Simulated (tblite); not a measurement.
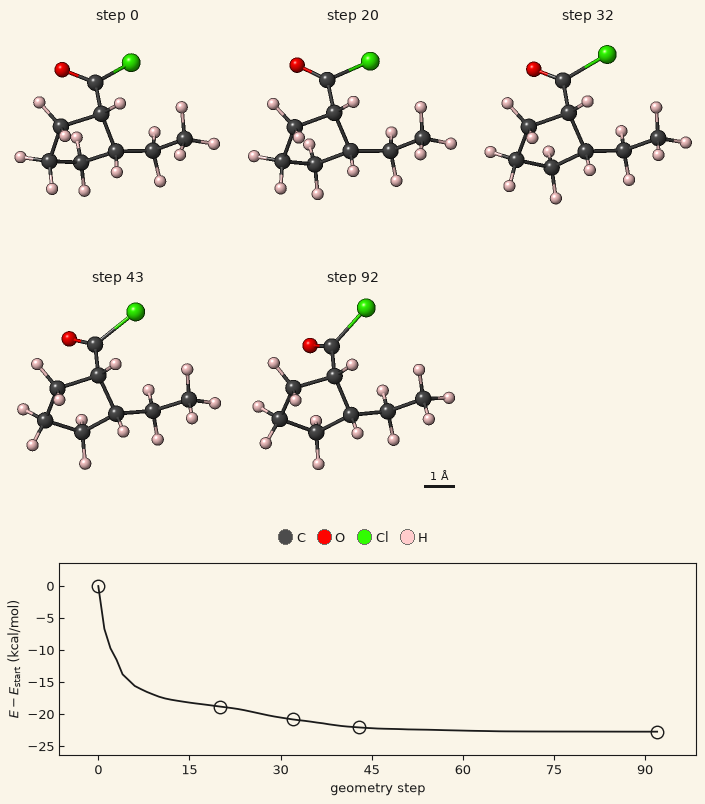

Frames of a relaxation of C$_{8}$H$_{13}$ClO, marked on the history of the run. A ball-and-stick model, seen face on.

All numbers below come from GFN2-xTB geometry optimisation, gas phase (tblite). 

### What happens along the run?

After 92 geometry steps the energy has fallen by 22.7 kcal/mol. The largest move after the best rigid fit is that of the Cl atom, 1.33 Å. By element the largest moves are Cl 1.33 Å, O 1.04 Å, H 0.79 Å, C 0.36 Å. Among the contacts that change: C–C 1.486 → 1.547 Å, C–H 1.138 → 1.089 Å, C–O 1.229 → 1.183 Å, C–Cl 1.741 → 1.785 Å. Among the angles between lasting bonds that change: C–C–Cl 125.6° → 112.4°, C–C–O 117.9° → 128.9°, H–C–H 117.5° → 108.0°. Among other motions, torsion angles change about C–C by about 50°, C–C by about 30°, C–C by about 25°. From step 0 to 20: the Cl atom moves most (0.33 Å), energy −18.8 kcal/mol. From step 20 to 32: the Cl atom moves most (0.48 Å), energy −2.01 kcal/mol. From step 32 to 43: O and Cl atoms move most (0.41 Å), energy −1.25 kcal/mol. From step 43 to 92: the O atom moves most (0.36 Å), energy −0.66 kcal/mol.

```
step  E − E(0), kcal/mol
   0                0.00
   1               -6.68
   2               -9.70
   3              -11.48
   4              -13.77
   5              -14.67
   6              -15.58
   7              -16.07
   8              -16.52
   9              -16.90
  10              -17.26
  14              -18.04
  19              -18.67
  23              -19.18
  27              -19.97
  32              -20.80
  36              -21.29
  40              -21.82
  45              -22.17
  49              -22.30
  53              -22.39
  57              -22.48
  62              -22.59
  66              -22.66
  70              -22.68
  75              -22.69
  79              -22.70
  83              -22.70
  88              -22.71
  92              -22.71
```
